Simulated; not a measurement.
**CH4BClS: density, localisation and related maps**

Input file:

```
crystal:
  periodic: [false, false, false]
  atoms:
    - { symbol: S, position_ang: [0.1757, 0.8489, -1.5359] }
    - { symbol: C, position_ang: [-0.3946, 0.1859, 0.0416] }
    - { symbol: B, position_ang: [-0.77828, 1.39409, 0.94695] }
    - { symbol: Cl, position_ang: [0.03611, 1.7827, 2.53838] }
    - { symbol: H, position_ang: [-1.1215, 1.4982, -1.7741] }
    - { symbol: H, position_ang: [0.40455, -0.39801, 0.51226] }
    - { symbol: H, position_ang: [-1.29731, -0.44155, -0.10401] }
    - { symbol: H, position_ang: [-1.68066, 2.18568, 0.59182] }
basis:
  gaussian: { orbitals: def2-SVP }
hamiltonian:
  xc: blyp
  dispersion: d4
relax:
  f_tol: 0.015
  max_steps: 40
output:
  orbitals: {}
```

Run with:

```sh
dft run input.yaml --threads 1 --pin off --max-ram 2048MiB --backend cpu --events-out ev --progress --plain --runs-dir out
```

The fields are those of the relaxed geometry.

Computed with RKS BLYP-D4/def2-SVP.

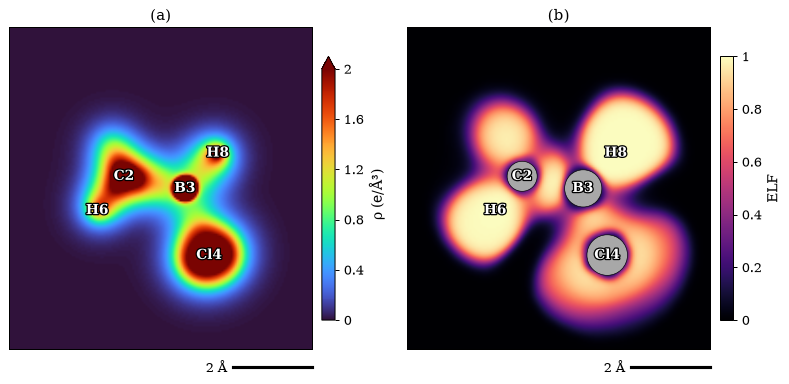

Figure 1. (a) total electron density; (b) ELF on the plane of atoms C2, B3 and Cl4. Grey discs cover the atomic cores in the ELF map.

**Describe what can be read from this map.**

The section cuts through C, B, Cl and H sites.
C–B (1.56 Å): the density is about 1.4 e/Å³ at the midpoint; the ELF peaks at about 1 between the atoms; a shared electron pair.
B–Cl (1.78 Å): ρ is about 1.3 e/Å³ halfway; the ELF peaks at about 0.90 between the atoms (a shared but strongly polarised pair).
C–H (1.11 Å): ρ at the midpoint is about 1.9 e/Å³; the ELF climbs to about 1 towards the hydrogen, as it does in any bond to H (an ordinary covalent bond to hydrogen).
B–H (1.21 Å): the density is about 1.2 e/Å³ at the midpoint; the ELF climbs to about 1 towards the hydrogen; a covalent bond by its length.
The ELF also peaks beside Cl4, away from the bonds: lone-pair regions.

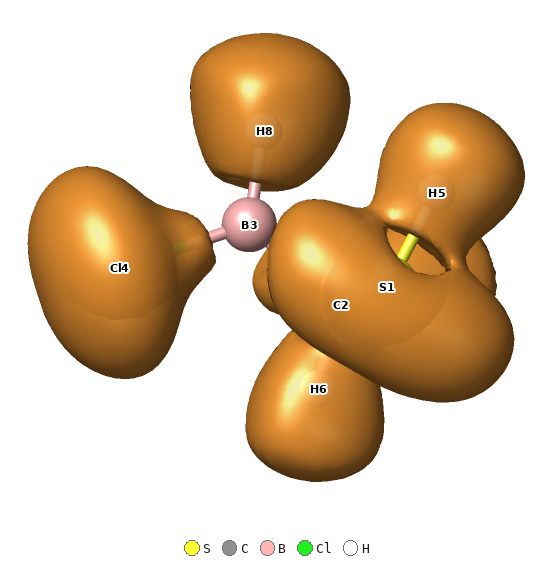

Figure 2. Isosurface of the ELF at 0.75 (orange), seen at a tilt. Core shells and regions of very low density are left out.

**Where are the electrons localised?**

The surface consists of one region between bonded B–C atoms (shared pairs), three regions around hydrogen nuclei, one region on Cl in which the atom's valence shell and bonds are merged and one joined region spread over several atoms (H, S), in which their bonds and any lone pairs are merged.

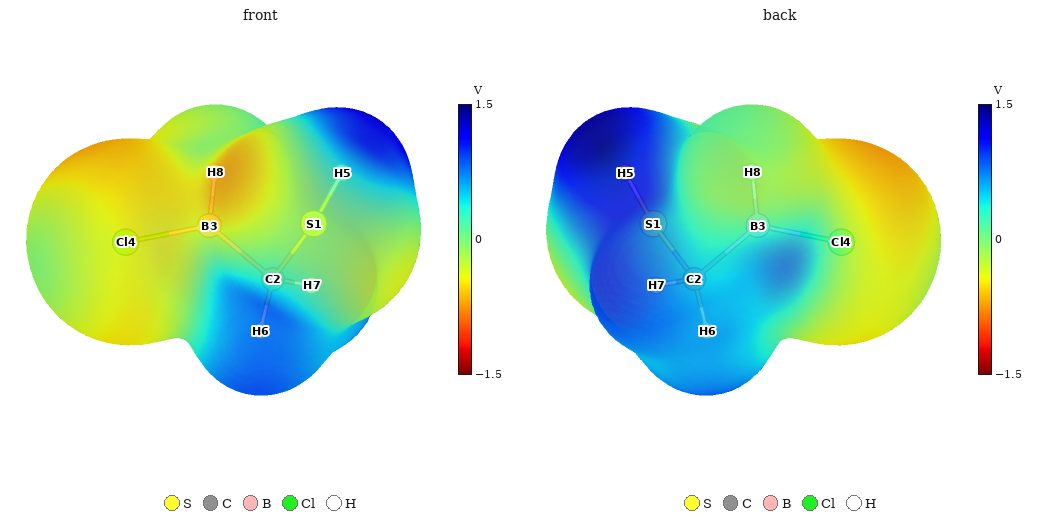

Figure 3. The molecular electrostatic potential painted on the density surface at 0.002 e/bohr³, seen from the front and from behind; red is negative and blue positive.

**Where is the surface potential most negative and most positive?**

The most negative region (about −0.7 V) lies over S1 and Cl4, the most positive (about +1.4 V) over H5.

Run time: the BLYP-D4/def2-SVP relaxation behind this (8 atoms in its input) took 25 s (wall time) on one thread (processor not recorded). The program was a development build.
